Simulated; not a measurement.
# Na_Si in SiC: formation energy and charge states

Na on a Si site (Na_Si) in SiC (F4̄3m), in a supercell of 54 atoms. The energies are r²SCAN results of an electronic-structure code. Formation energies are given with chemical potentials of the pure elements. For Si that is the Si-rich limit. Other conditions shift all charge states alike, by an amount that depends on the compounds of Na too. The solid line is the lowest formation energy, dotted lines continue each charge state, and the slope is the charge.

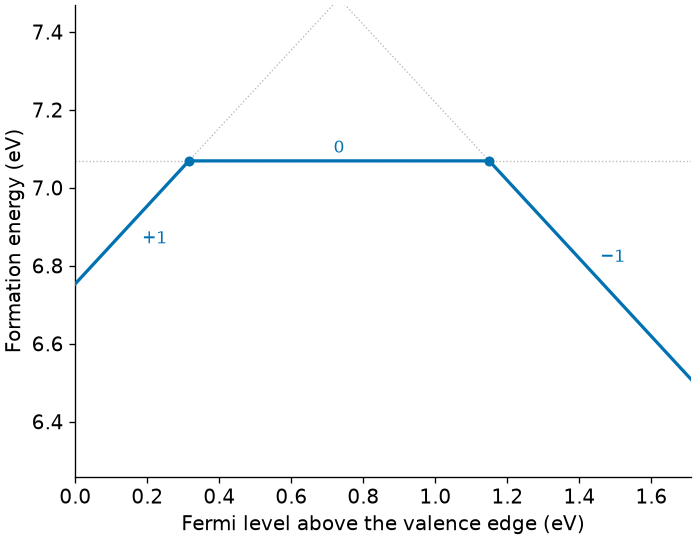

**Which charge state is the lowest with the Fermi level 0.7 eV above the valence edge, and what does the defect cost there?** 0, at 7.07 eV.

**Where is the level ε(+1/0)?** 0.32 eV above the valence edge, which is 1.39 eV below the conduction edge.

**Does it act as a donor or an acceptor when the Fermi level is in the middle of the gap?** Neither: it is neutral there.

Charge states from +1 to −2 were run. In charge state −2 carriers would sit in a band of the host, so it is left out. The corrections for finite cell size reach 0.36 eV. The gap is 1.71 eV in r²SCAN, as a rule still less than the measured one. Na is taken from the pure element. If one of its compounds is more stable under these conditions, the defect costs more, by the same amount in every charge state.

Values given without a source come from calculations.

Measured cost of this study's runs, whether or not they are used above, all on 4 threads of Arm Neoverse V2, shared host:

| run | level | formula | atoms | charge | k-mesh | cutoff | runs | wall time |
| --- | --- | --- | --- | --- | --- | --- | --- | --- |
| relaxation of atoms | r2SCAN, spin-polarised | NaSi26C27 | 54 | -2 to +1 | 2×2×2 | 500 eV | 5 | 4.6 to 9.9 min each |
| relaxation of atoms | r2SCAN | NaSi26C27 | 54 | -1 to +1 | 2×2×2 | 500 eV | 2 | 2.3 to 2.8 min each |
| relaxation of atoms | r2SCAN | SiC | 2 | 0 | 6×6×6 | 500 eV | 1 | 0.92 s |
| SCF and fields at the nuclei, from a saved state | r2SCAN, spin-polarised | NaSi26C27 | 54 | -2 to +1 | 2×2×2 | 500 eV | 5 | 43 to 84 s each |
| SCF, from a saved state | r2SCAN, spin-polarised | NaSi26C27 | 54 | 0 | 2×2×2 | 500 eV | 5 | 79 s to 2.3 min each |
| SCF, from a saved state | r2SCAN | NaSi26C27 | 54 | -1 to +1 | 2×2×2 | 500 eV | 2 | 18 to 25 s each |
| SCF and bands | r2SCAN | SiC | 2 | 0 | 6×6×6 | 500 eV | 1 | 1.5 s |
| place-levels (post-processing) | r2SCAN | NaSi26C27 | 54 | 0 | – | – | 1 | 0.62 s |

Each time is that of one step. Some steps read the files of earlier runs, which need not all be listed here.
